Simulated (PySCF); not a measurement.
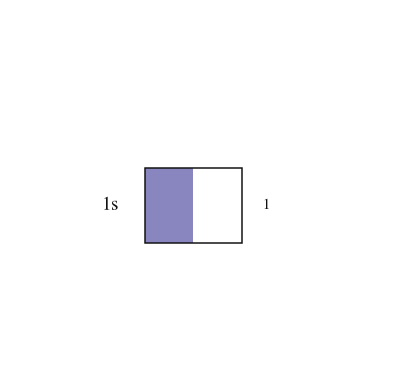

The outer shells of the nominal configuration: a box for each of the 2l + 1 orbitals, shaded by the share of the shell that is filled, with the electron count at the right.

Atomic calculation for F⁸⁺

- system: F⁸⁺, configuration 1s1, multiplicity 2.
- method: unrestricted HF, even-tempered 20s8p4d4f3g2h, spin-free X2C-1e, Gaussian nucleus (PySCF)

**Input file**
```python
from pyscf import gto, scf, dft, mp, cc
mol = gto.M(atom="F 0 0 0", charge=8, spin=1, symmetry="D2h",
            basis=gto.etbs([(0, 20, 2.9, 2), (1, 8, 4.5, 2.2), (2, 4, 14, 2.2), (3, 4, 20, 2.2), (4, 3, 31, 2.2), (5, 2, 46, 2.2)]),
            nucmod="G")
mf = scf.UHF(mol).sfx2c1e()
mf.irrep_nelec = {'Ag': (1, 0)}
mf.kernel()
```

The script is an equivalent of what the driver set up; the driver started from orbitals of its own, so the log can be shorter than this script's would be, and it computed the properties (radii, ⟨L²⟩, response) afterwards. It held the occupations shell by shell, which the script's counts by irreducible representation don't always enforce.

Hardware: 1 thread of Arm Neoverse N1, 40 GiB of memory available, shared host.

The run was one of a batch that the task file lists, launched with:
```bash
OMP_NUM_THREADS=1 python <driver script> TASK.json OUT
```

**The program's output (extracts)**
```
damping factor = 0
level_shift factor = 0
DIIS = <class 'pyscf.scf.diis.CDIIS'>
diis_start_cycle = 1
diis_space = 10
diis_damp = 0
SCF conv_tol = 1e-09
SCF conv_tol_grad = None
number electrons alpha = 1  beta = 0
cycle= 1 E= -40.5437525181886  delta_E= -7.11e-14  |g|= 2.62e-08  |ddm|= 2.87e-08
converged SCF energy = -40.5437525181886  <S^2> = 0.75  2S+1 = 2
```

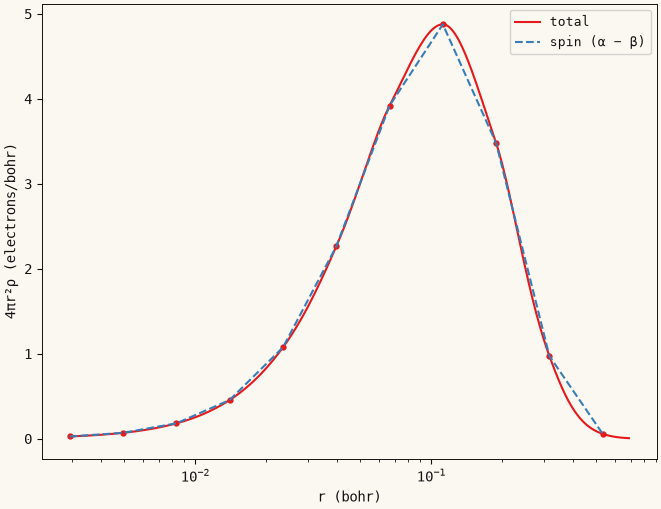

Spherically averaged radial density 4πr²ρ of the mean field and its spin part; markers are the stored points, which are sparse, and the line is a monotone interpolation between them. The largest stored value is 4.88 electrons/bohr at r = 0.11 bohr. Root-mean-square radii of the shells: 1s 0.192 bohr.

**Summary**

- outcome: converged
- total energy: −40.543753 hartree
- ⟨S²⟩: 0.750
- SCF iterations: 1
- wall time: 3.8 s
